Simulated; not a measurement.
# Electron–phonon scattering in LiTi2 in the C11b ordering, part 2 of 5

Each step names its level of theory.

So far. Step 2 (Relaxing cell and atoms): The largest force is now 6.2e-5 eV/Å and the largest stress component 0.016 GPa. The relaxed cell has a = 2.803, c = 14.034 Å (conventional setting).

The structure was built from a prototype and need not be the compound's stable phase.

### 3. Tight relaxation

Level of this step: DFT PBE, scalar-relativistic, plane waves, PAW.

No force is left; the cell is relaxed once more with another smearing and tight thresholds.

Input file input.yaml:

```yaml
crystal:
  lattice:
    - [2.8025787407, 0.0, 1.3929e-06]
    - [0.0, 2.8025787407, 1.3929e-06]
    - [1.4012858829, 1.4012858829, 7.016828019]
  atoms:
    - { symbol: Li, position: [0.0, 0.0, 0.0] }
    - { symbol: Ti, position: [0.6820880156, 0.6820880156, 0.6358239689] }
    - { symbol: Ti, position: [0.3179119844, 0.3179119844, 0.3641760311] }
kpoints:
  mp_grid: { grid: [9, 9, 9] }
hamiltonian:
  xc: pbe
scf:
  occupations: { method: methfessel_paxton, width: 0.2 }
output:
  forces: true
  stress: true
  eigenvalues: true
relax:
  adjacent_minimum: "off"
  f_tol: 0.001
  max_steps: 60
  cell: { stress_tol: 0.01 }
```

The run is started by

```
dft run input.yaml --threads 4 --pin off --max-ram 8192MiB --backend cpu --events-out ev --progress --plain --runs-dir out
```

Numbers of over 12 decimals in the logs are rounded to 6 here.

Output:

```text
[the first part of the log is left out]
  E_vxc        = -256.609098  (∫ρ·V_xc dr)
  E_paw        = -2116.811771  (= ΣΔE_a)
  E_vpaw       = -355.443148  (= ΣTr[D̂ρ^β])
  E_aug_tail   = 0.000259  (compensation charges beyond the density's cutoff)
  E_ewald      = -1742.189410
  E_smearing   = 0.002019  (= −TS)
  E_closure    = -0.000000  (closes the sum)
  Σ components = -5203.641497   (vs F -5203.641497, Δ=0.00e0)
--- Forces (eV/Å), atoms counted from 1 ---
  atom   1  Li     0.00000000     0.00000000     0.00000000
[...]
0.000000       0.000000       0.000626
  P = ⅓ Tr σ = 0.0014 GPa (0.014 kbar)
--- Band table (eV; the first three rows and the last of 75) ---
[...]
--- Relaxed structure (4 steps of the walk, 4 accepted, 1 SCFs on fresh bases) ---
[...]
cell:  # Å, volume = 55.2389 Å³
    - [2.796331, -3.453724703059112e-13, 1.3898030287239544e-6]
    - [-3.453724703062073e-13, 2.796331, 1.3898030287245513e-6]
    - [1.398162, 1.398162, 7.064282]
  atoms:
    - { symbol: Li, position: [0, 0, 0] }
    - { symbol: Ti, position: [0.682419, 0.682419, 0.635162] }
    - { symbol: Ti, position: [0.317581, 0.317581, 0.364838] }
```

It took 4.3 s on 4 threads of Arm Neoverse V2, shared host; peak memory 0.41 GiB.

Relaxation path:

| step | energy less that of the first step (eV) | largest force component (eV/Å) | pressure (GPa) | volume (Å³) |
| --- | --- | --- | --- | --- |
| 1 | 0.0000 | 0.0227 | -0.04 | 55.11 |
| 2 | -0.0003 | 0.0268 | 0.04 | 55.25 |
| 3 | -0.0004 | 0.0052 | 0.00 | 55.25 |
| 4 | -0.0004 | 0.0001 | 0.00 | 55.24 |
| 5 | -0.0004 | 0.0001 | 0.00 | 55.24 |

The log counts 1 steps on a newly chosen plane-wave basis, not all of them marked here; energy and pressure can jump at such steps.

| conventional cell, symmetrised | before | after | change |
| --- | --- | --- | --- |
| a (Å) | 2.803 | 2.796 | -0.2 % |
| b (Å) | 2.803 | 2.796 | -0.2 % |
| c (Å) | 14.034 | 14.129 | +0.7 % |
| volume (Å³/atom) | 18.37 | 18.41 | +0.2 % |

Final coordinates:

```cif
data_structure
_symmetry_space_group_name_H-M 'P 1'
_symmetry_Int_Tables_number 1
_cell_length_a 2.7963
_cell_length_b 2.7963
_cell_length_c 7.3358
_cell_angle_alpha 79.012
_cell_angle_beta 79.012
_cell_angle_gamma 90.000
_cell_volume 55.24
loop_
_atom_site_label
_atom_site_type_symbol
_atom_site_fract_x
_atom_site_fract_y
_atom_site_fract_z
_atom_site_occupancy
Li1 Li 0.00000 0.00000 0.00000 1
Ti2 Ti 0.68242 0.68242 0.63516 1
Ti3 Ti 0.31758 0.31758 0.36484 1
```

This step gave:

```yaml
pressure: 0.001443 GPa
volume_per_atom: 18.41 Å³
```

The largest force is now 7.0e-5 eV/Å and the largest stress component 0.0019 GPa, small enough for phonons.

### 4. Phonons: q 2×2×2, k 6×6×6

Couplings are defined for a stable lattice alone, so phonons come first.

Input file input.yaml:

```yaml
crystal:
  lattice:
    - [2.7963309808, 0.0, 1.3898e-06]
    - [0.0, 2.7963309808, 1.3898e-06]
    - [1.3981619794, 1.3981619794, 7.0642817029]
  atoms:
    - { symbol: Li, position: [0.0, 0.0, 0.0] }
    - { symbol: Ti, position: [0.6824190266, 0.6824190266, 0.6351619469] }
    - { symbol: Ti, position: [0.3175809734, 0.3175809734, 0.3648380531] }
kpoints:
  mp_grid: { grid: [6, 6, 6] }
hamiltonian:
  xc: pbe
scf:
  occupations: { method: methfessel_paxton, width: 0.2 }
output:
  eigenvalues: true
phonons:
  method: dfpt
  qmesh: [2, 2, 2]
  temperatures: { t_max: 1000, t_step: 50 }
  qpath:
    path:
      - [[0.0, 0.0, 0.0], [0.5, 0.5, 0.5], [0.5, 0.5, 0.75], [0.5, 0.0, 0.5], [0.0, 0.0, 0.0], [0.0, 0.0, 0.5], [0.48041375, 0.0, 0.74020687]]
      - [[0.51958625, 0.0, 0.25979313], [0.0, 0.0, 0.0]]
      - [[0.5, 0.5, 0.5], [0.51958625, 0.48041375, 0.5]]
      - [[0.48041375, 0.48041375, 0.98041375], [0.0, 0.0, 0.5]]
    npoints: 10
```

Output:

```text
Warning: crystal.symmetry: narrowed to the stabiliser of the run's FFT grids — unitary ops 16 → 4. A phonons.method: dfpt run fills in the rows of the dynamical matrix that it does not solve by its symmetry operations, which is exact only for operations that map its FFT grids onto themselves: filled in by any other, the frequencies could depend on the order in which like atoms are typed, or, by more than the grids' own error, on where the crystal sits among the grids' points. Excluded: 12 operations. The run can therefore solve more perturbations, solve them on more k-points, or both, and cost more. [rest of the remark cut]
[...]
Crystal: 3 atoms, lattice volume = 55.239 Å³
Basis set: ecut = 420 eV, 1107 PW (Γ), exchange–correlation on 40×40×100 points (8 copies of the dense FFT grid, shifted against one another)
Bands: 18, of which v1, the nominal top of the filled ones, is band 14 counted from 1 (13 counted from 0)
Symmetry: 16 space group operations
k-points: 68 of 216 (irreducible under 4 space group operations)
[...]
SCF iter   1: F=—  HF=-5203.660944 eV  |F-HF|=—  |Δ(HF+E_count)|=         —  Δρ=5.42e-3  dr2=2.92e-2  ethr=1.77e-3  ⟨swp⟩=3.4  Hψ=4182  notcnv=0
[...]
SCF iter  10: F=-5203.656959 eV  HF=-5203.656959 eV  |F-HF|=1.82e-12  |Δ(HF+E_count)|=  3.64e-12  S|Δr|=    0.00e0  Δρ=8.13e-8  dr2=3.70e-12  ethr=1.00e-12  ⟨swp⟩=5.0  Hψ=4520  notcnv=0
SCF 1 converged in 10 iterations: F = -5203.656959 eV  dr2 = 3.70e-12
[...]
phonons: the bands overlap, so this run is a metal and interpolates without the dipole-dipole term. If the crystal is really an insulator or semiconductor, its LO-TO splitting is missing
NSCF: frozen V_eff on 30 k-points
[...]
DFPT response loops at q = (0, 0, 0) (fractional): preconditioner auto → Kerker (q_TF=auto, 2.421 Å⁻¹) (partly filled bands, converged f_vac=0.000); β = 1.00, the filter's whole step (`scf.mixing.beta` (0.50) is not read by the response loops under this deck's `scf.mixing.preconditioner`; to damp them name `kerker` or `kerker_dos`, under which they read `scf.mixing.beta`, and type it under 1.00, their step now; both keys bind the ground state too); Broyden in place of MSR1
[...]
SCF converged after 10 iterations
Stability not checked: this state was not tested for a lower state beside it, because cold or Methfessel-Paxton smearing, or corrected tetrahedra, fill the levels in a way that the test cannot read (fill_not_monotonic; see scf.lower_state_search)
Free energy (F): -5203.656959 eV
[...]
Internal energy: -5203.659091 eV  (E = F + TS)
E sigma→0 (E₀):  -5203.657492 eV
Entropy (-TS):   0.002132 eV (0.711 meV/atom)
Fermi energy:    8.587765 eV
[...]
--- Band table (eV; the first three rows and the last of 68) ---
  k-point 0: bands = [... 10 lower, 5.4498, 6.8882, 7.0635, 8.0133, 8.7032, 10.1344, 10.1344, 10.9496]
  k-point 1: bands = [... 10 lower, 5.2988, 6.8237, 7.0630, 8.2741, 8.7043, 10.1319, 10.1319, 10.9639]
  k-point 2: bands = [... 10 lower, 5.0003, 6.7570, 7.0619, 8.7064, 8.7269, 10.1268, 10.1268, 11.0060]
  k-point 67: bands = [... 10 lower, 6.4887, 7.4155, 7.4821, 9.8054, 10.2932, 11.0199, 11.3144, 11.9073]
--- Phonons (Γ-DFPT): 4 representative perturbations + reference (Σ response iterations 13) ---
  ASR residual: 2.327e-5 → 0.000e0 eV/Å²; symmetrization residual: 8.320e-7 eV/Å²
  The last average, over the group as it would stand without the narrowing to the FFT grids, took up to 6.588e-7 eV/Å² of the zone centre's force constants
  ASR residual per site (eV/Å²): 2.33e-5 6.08e-6 6.08e-6
  Γ frequencies (cm⁻¹): 0.00 0.00 0.00 153.63 153.63 197.87 197.87 281.97 304.78
--- Phonons (arbitrary-q DFPT): 6 irreducible q on the 2×2×2 mesh ---
  q = [0.0000, 0.0000, 0.0000] (star 1, of the zone-centre solve; hermiticity 2.20e-7, symmetrization 2.32e-13, taken by the last average 8.73e-8): -0.00 0.00 0.00 153.63 153.63 197.87 197.87 281.97 304.78
  q = [0.0000, 0.0000, -0.5000] (star 1, 4 solved perturbations in 360 linear systems a pass and spin channel, the states on 112 of 216 k-point pairs; hermiticity 2.85e-7, symmetrization 1.25e-12, taken by the last average 9.26e-8): 35.11 35.11 67.81 138.58 138.58 206.24 206.24 251.02 321.58
  q = [0.0000, -0.5000, 0.0000] (star 2, 6 solved perturbations on 112 of 216 k-point pairs; hermiticity 3.46e-5, symmetrization 6.03e-5, taken by the last average 1.75e-7): 82.56 122.76 124.79 178.84 181.64 281.06 293.66 295.97 352.58
[...]
sum rule: each row above includes the acoustic sum rule's correction from the zone centre's row sums; it moved no ω² by more than (0.97 cm⁻¹)²
  mesh force constants: q→R imaginary residual 2.68e-18; ASR residual 2.327e-5 → 0.000e0 eV/Å²; symmetrization residual 1.066e-14 eV/Å²
  interpolated dispersion: 94 rows × 9 modes
  density of states and harmonic sums: on the 22×22×10 q-mesh, interpolated from the force constants of a 2×2×2 supercell (no non-analytic term)
  largest difference from the sums on the solved wave vectors: F 9.16e-3 eV, S 4.14e-5 and C_V 3.23e-5 eV/K
  zero-point energy: 0.126149 eV/cell   skipped modes (ω ≤ 0): 3   left out of the sums: 6.89e-5 of the cell's modes: C_V's classical limit lies that fraction below 3 k_B per atom; for a crystal, a wire or a layer, F and S can be off by more, and a phonons.interpolated_qmesh denser along its periods is the remedy for the sampling
```

It took 58 s on 4 threads; peak memory 0.63 GiB; 3.7 min of CPU time.

This step gave:

```
zero point energy                                                              : 0.1261 eV/cell
share of imaginary modes in the plain interpolation between solved wavevectors : 0
highest frequency, solved or plainly interpolated                              : 357 cm⁻¹
Debye temperature (second moment)                                              : 442 K
```

Solved on the 2×2×2 mesh alone; all other wavevectors are interpolated. Phonon branches along the path, in cm⁻¹:

| point | branch 1 | branch 2 | branch 3 | branch 4 | branch 5 | branch 6 | branch 7 | branch 8 | branch 9 |
| --- | --- | --- | --- | --- | --- | --- | --- | --- | --- |
| Γ | 0 | 0 | 0 | 154 | 154 | 198 | 198 | 282 | 305 |
| X | 228 | 241 | 258 | 281 | 281 | 306 | 311 | 356 | 357 |
| P | 228 | 241 | 258 | 281 | 281 | 309 | 309 | 357 | 357 |
| N | 83 | 123 | 125 | 179 | 182 | 281 | 294 | 296 | 353 |
| Γ | 0 | 0 | 0 | 154 | 154 | 198 | 198 | 282 | 305 |
| M | 35 | 35 | 68 | 139 | 139 | 206 | 206 | 251 | 322 |
| S | 83 | 120 | 128 | 173 | 187 | 282 | 294 | 294 | 352 |
| jump to S0 | 83 | 120 | 128 | 173 | 187 | 282 | 294 | 294 | 352 |
| Γ | 0 | 0 | 0 | 154 | 154 | 198 | 198 | 282 | 305 |
| jump to X | 228 | 241 | 258 | 281 | 281 | 306 | 311 | 356 | 357 |
| R | 227 | 241 | 258 | 280 | 280 | 306 | 311 | 356 | 356 |
| jump to G | 227 | 241 | 258 | 280 | 280 | 306 | 311 | 356 | 356 |
| M | 35 | 35 | 68 | 139 | 139 | 206 | 206 | 251 | 322 |

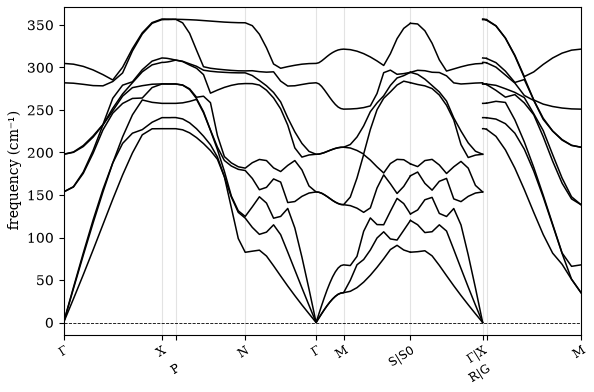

Phonon branches along the path.

Lowest modes at the softest wavevector of the mesh. The modes at q = (0.000, 0.000, 0.500) (shares of kinetic energy by element, %):

| mode | frequency (cm⁻¹) | Li % | Ti % |
| --- | --- | --- | --- |
| 1 | 35.1 | 0 | 100 |
| 2 | 35.1 | 0 | 100 |
| 3 | 67.8 | 0 | 100 |
| 4 | 138.6 | 89 | 11 |
| 5 | 138.6 | 89 | 11 |
| 6 | 206.2 | 11 | 89 |

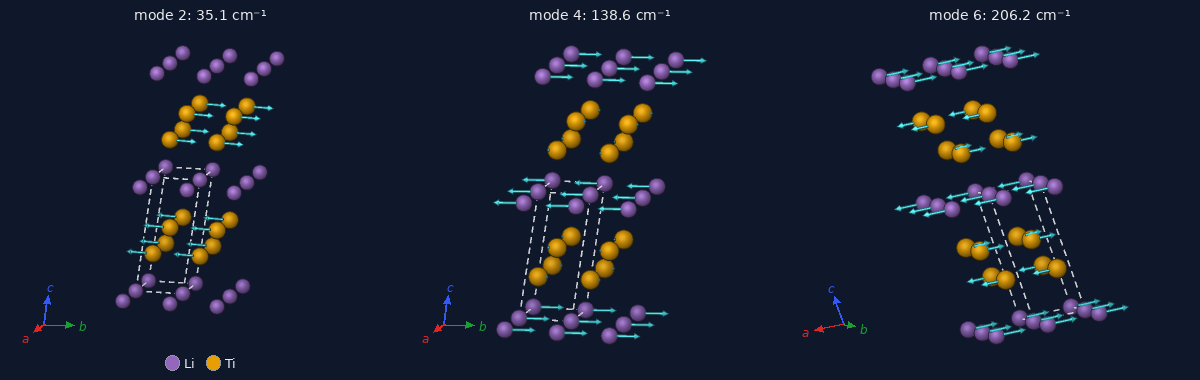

Displacement patterns of modes 2, 4 and 6 at q = (0.000, 0.000, 0.500); arrows are exaggerated. 2×2×2 cells are drawn. The axes are those of the cell as run, not the conventional ones. Some periodic images of atoms are drawn too.

Among the solved wavevectors the lowest mode, translations apart, is 35.1 cm⁻¹, so these are real on this k mesh.

### 5. Resistivity: q 2×2×2, k 6×6×6, scattering 12×12×12

The cheapest meshes give a first estimate and the cost of a run.

Edit input.yaml of step 4 so:

```diff
@@ -28 +28,5 @@
     npoints: 10
+  electrical_resistivity:
+    mesh: [12, 12, 12]
+    temperatures: [20.0, 50.0, 77.0, 100.0, 150.0, 200.0, 300.0, 400.0, 600.0, 800.0]
+  electron_occupations: "off"
```

Output:

```text
[...]
Crystal: 3 atoms, lattice volume = 55.239 Å³
Basis set: ecut = 420 eV, 1107 PW (Γ), exchange–correlation on 40×40×100 points (8 copies of the dense FFT grid, shifted against one another)
Bands: 18, of which v1, the nominal top of the filled ones, is band 14 counted from 1 (13 counted from 0)
Symmetry: 16 space group operations
k-points: 68 of 216 (irreducible under 4 space group operations)
[...]
SCF iter   1: F=—  HF=-5203.660944 eV  |F-HF|=—  |Δ(HF+E_count)|=         —  Δρ=5.42e-3  dr2=2.92e-2  ethr=1.77e-3  ⟨swp⟩=3.4  Hψ=4182  notcnv=0
[...]
SCF iter  10: F=-5203.656959 eV  HF=-5203.656959 eV  |F-HF|=1.82e-12  |Δ(HF+E_count)|=  3.64e-12  S|Δr|=    0.00e0  Δρ=8.13e-8  dr2=3.70e-12  ethr=1.00e-12  ⟨swp⟩=5.0  Hψ=4520  notcnv=0
SCF 1 converged in 10 iterations: F = -5203.656959 eV  dr2 = 3.70e-12
[...]
k-points: 30 of 216
SCF iter   1: F=—  HF=-5203.660889 eV  |F-HF|=—  |Δ(HF+E_count)|=         —  Δρ=5.42e-3  dr2=2.92e-2  ethr=1.77e-3  ⟨swp⟩=3.4  Hψ=1850  notcnv=0
[...]
SCF iter  10: F=-5203.656959 eV  HF=-5203.656959 eV  |F-HF|=9.09e-13  |Δ(HF+E_count)|=  8.19e-12  S|Δr|=    0.00e0  Δρ=8.15e-8  dr2=3.74e-12  ethr=1.00e-12  ⟨swp⟩=2.0  Hψ=1067  notcnv=0
SCF 2 converged in 10 iterations: F = -5203.656959 eV  dr2 = 3.74e-12
[...]
SCF converged after 10 iterations
[...]
Free energy (F): -5203.656959 eV
[...]
Internal energy: -5203.659091 eV  (E = F + TS)
E sigma→0 (E₀):  -5203.657492 eV
Entropy (-TS):   0.002132 eV (0.711 meV/atom)
Fermi energy:    8.587765 eV
[...]
--- Band table (eV; the first three rows and the last of 68) ---
  k-point 0: bands = [... 10 lower, 5.4498, 6.8882, 7.0635, 8.0133, 8.7032, 10.1344, 10.1344, 10.9496]
  k-point 1: bands = [... 10 lower, 5.2988, 6.8237, 7.0630, 8.2741, 8.7043, 10.1319, 10.1319, 10.9639]
  k-point 2: bands = [... 10 lower, 5.0003, 6.7570, 7.0619, 8.7064, 8.7269, 10.1268, 10.1268, 11.0060]
  k-point 67: bands = [... 10 lower, 6.4887, 7.4155, 7.4821, 9.8054, 10.2932, 11.0199, 11.3144, 11.9073]
[...]
ASR residual: 2.340e-5 → 0.000e0 eV/Å²; symmetrization residual: 1.083e-7 eV/Å²
[...]
ASR residual per site (eV/Å²): 2.34e-5 8.71e-6 8.71e-6
  Γ frequencies (cm⁻¹): 0.00 0.00 0.00 153.63 153.63 197.87 197.87 281.97 304.78
--- Phonons (arbitrary-q DFPT): 6 irreducible q on the 2×2×2 mesh ---
[...]
interpolated dispersion: 94 rows × 9 modes
[...]
--- Electrical resistivity: potentials and phonons of a 2×2×2 supercell ---
  scattering by harmonic phonons alone, with no dipole-dipole term; scattering by other electrons, impurities, surfaces and spin disorder is left out, and so is spin–orbit coupling
  the resistivity is that of a variational response, whose dependence on the energy is improved iteratively
  at the Fermi level of each mesh (of a tensor a third of its trace):
           mesh   spin    states/(eV spin)  plasma energy (eV)         λ      λ_tr    ħω_log (meV)
       12×12×12                     0.9860              3.4385    0.2573    0.2574          19.584
          6×6×6                     1.1491              3.6245    0.3063    0.3028          20.151
          3×3×3                     1.2506              4.1759    0.2339    0.2714          22.871
  resistivity on the deck's mesh, µΩ·cm:
     T (K)       trace/3  mesh converged            xx            yy            zz    lowest order   relaxation time
     20.00     2.7063e-2              no     2.2203e-2     2.2203e-2     3.6782e-2       5.3715e-2         6.1969e-2
     50.00     6.7377e-1              no     6.5627e-1     6.5627e-1     7.0878e-1        1.0062e0         8.4210e-1
     77.00      2.2750e0              no      2.2969e0      2.2969e0      2.2313e0        2.9093e0          2.5270e0
    100.00      4.2381e0              no      4.3465e0      4.3466e0      4.0212e0        5.0018e0          4.5190e0
    150.00      9.2488e0              no      9.6241e0      9.6241e0      8.4980e0        1.0045e1          9.5394e0
    200.00      1.4382e1              no      1.5030e1      1.5030e1      1.3086e1        1.5189e1          1.4684e1
    300.00      2.4387e1              no      2.5506e1      2.5506e1      2.2147e1        2.5445e1          2.4753e1
    400.00      3.4328e1              no      3.5841e1      3.5841e1      3.1303e1        3.5908e1          3.4779e1
    600.00      5.4901e1              no      5.7027e1      5.7027e1      5.0649e1        5.8156e1          5.5513e1
    800.00      7.6734e1              no      7.9211e1      7.9211e1      7.1780e1        8.2201e1          7.7440e1
  mean free path at 20 K (of a tensor a third of its trace): 8438 nm by what each carries, 6366 by the Fermi surface alone
  Hall coefficient in a weak field at 20 K (a third of the trace): -2.948e-10 m³/C (how far it moves between the two finest meshes is not known); by each state's relaxation time: -3.021e-10 m³/C; by a constant relaxation time: -1.583e-10 m³/C
[...]
the resistivity times a path that all electrons share, by the Fermi surface of the deck's mesh alone (a third of the trace): 1.591e-15 Ω·m²
  not converged in the mesh (λ; λ_tr; the resistivity at 20 K by 8.47 %; the resistivity at 50 K by 6.40 %; the resistivity at 77 K by 5.65 %; the resistivity at 100 K by 5.77 %; the resistivity at 150 K by 5.63 %; the resistivity at 200 K by 5.62 %; the resistivity at 300 K by 5.66 %; the resistivity at 400 K by 5.56 %; the resistivity at 600 K by 4.65 %; the resistivity at 800 K by 3.23 %): between neighbouring mes [...]
  vibrations of 8 cells: unjudged by the run; compare a larger repeat
  the changes of the potential over all sites missed a rigid shift's by 0.00 % (the site terms' by 0.02 %)
  between the force constants' wavevectors the phonons are obtained by Fourier interpolation alone: phonons.electron_occupations is off
```

Wall time 1.8 min (4 threads); peak memory 0.92 GiB.

This step gave:

* resistivity at 300 K: 24.39 μΩ cm, mean of the axes
* coupling constant λ: 0.2573
* density of states at the Fermi level: 0.986 states/eV a spin and cell
* log mean phonon energy ħω_log: 19.58 meV
* transport coupling constant λ_tr: 0.2466, 0.2466, 0.279 (xx, yy, zz)
* Drude plasma energy: 3.272, 3.272, 3.75 eV (xx, yy, zz)
* resistivity times mean free path: 17.15, 17.15, 13.42 × 10⁻¹⁶ Ω m² (xx, yy, zz)
* second-moment phonon energy ħω₂: 24.6 meV, from the broadened α²F curve

The Eliashberg function α²F has structure finer than the step of the table below, so its rows give means over 2 meV, whole bins alone (the curve runs from 0.173 to 44.1 meV). Peaks (meV: height): α²F 23.7: 0.184, 34.4: 0.162, 36.5: 0.234, 43.4: 0.0841; α²F tr 23.7: 0.154, 33.7: 0.186, 36.5: 0.229, 43.4: 0.104.

Eliashberg function α²F against phonon energy; means over each step:

| phonon energy (meV) | α²F | α²F tr |
| --- | --- | --- |
| 2 | 5.7e-4 | 1.1e-4 |
| 4 | 0.00362 | 0.00152 |
| 6 | 0.0116 | 0.00743 |
| 8 | 0.0263 | 0.0225 |
| 10 | 0.0373 | 0.0373 |
| 12 | 0.0431 | 0.0421 |
| 14 | 0.0515 | 0.0478 |
| 16 | 0.0639 | 0.0580 |
| 18 | 0.0703 | 0.0686 |
| 20 | 0.0724 | 0.0711 |
| 22 | 0.0888 | 0.0869 |
| 24 | 0.142 | 0.132 |
| 26 | 0.114 | 0.120 |
| 28 | 0.0843 | 0.0956 |
| 30 | 0.0691 | 0.0809 |
| 32 | 0.112 | 0.124 |
| 34 | 0.141 | 0.163 |
| 36 | 0.143 | 0.154 |
| 38 | 0.0672 | 0.0783 |
| 40 | 0.0303 | 0.0383 |
| 42 | 0.0376 | 0.0473 |

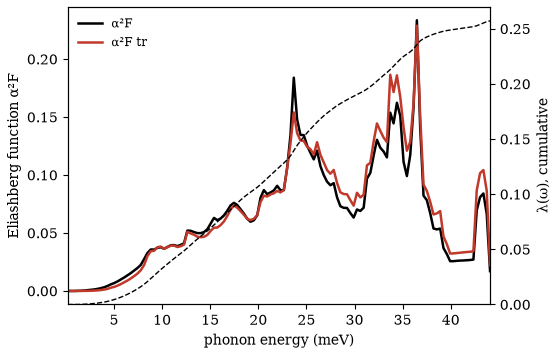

Eliashberg function α²F against phonon energy. The dashed line is the running λ.

Resistivity, by row:

| T (K) | ρ_xx (μΩ cm) | ρ_yy | ρ_zz | ρ by Ziman's lowest order, mean | ρ by relaxation times, mean | within 2 % of the coarser mesh |
| --- | --- | --- | --- | --- | --- | --- |
| 20 | 0.0222 | 0.0222 | 0.03678 | 0.05371 | 0.06197 | no |
| 50 | 0.6563 | 0.6563 | 0.7088 | 1.006 | 0.8421 | no |
| 77 | 2.297 | 2.297 | 2.231 | 2.909 | 2.527 | no |
| 100 | 4.347 | 4.347 | 4.021 | 5.002 | 4.519 | no |
| 150 | 9.624 | 9.624 | 8.498 | 10.05 | 9.539 | no |
| 200 | 15.03 | 15.03 | 13.09 | 15.19 | 14.68 | no |
| 300 | 25.51 | 25.51 | 22.15 | 25.45 | 24.75 | no |
| 400 | 35.84 | 35.84 | 31.3 | 35.91 | 34.78 | no |
| 600 | 57.03 | 57.03 | 50.65 | 58.16 | 55.51 | no |
| 800 | 79.21 | 79.21 | 71.78 | 82.2 | 77.44 | no |

By its own test the run is not converged in the mesh. λ = 0.257 and 24.4 μΩ cm at 300 K. The run's own test puts 6 % between its two finest meshes on the component of the resistivity at 300 K that moves most, so it is not converged. By the run's own test λ moves by 19 % between its two finest scattering meshes.

(Continued in part 3 of 5.)

[Logs are printed without paths, hosts, clocks, repeated set-up lines and the standing remarks that a program may print on its own settings, such as how far it seeks lower states.]

[Hosts, paths, dates, database ids (printed as entryN), source tags and the programs' standing remarks are cut or masked in the printed files.]
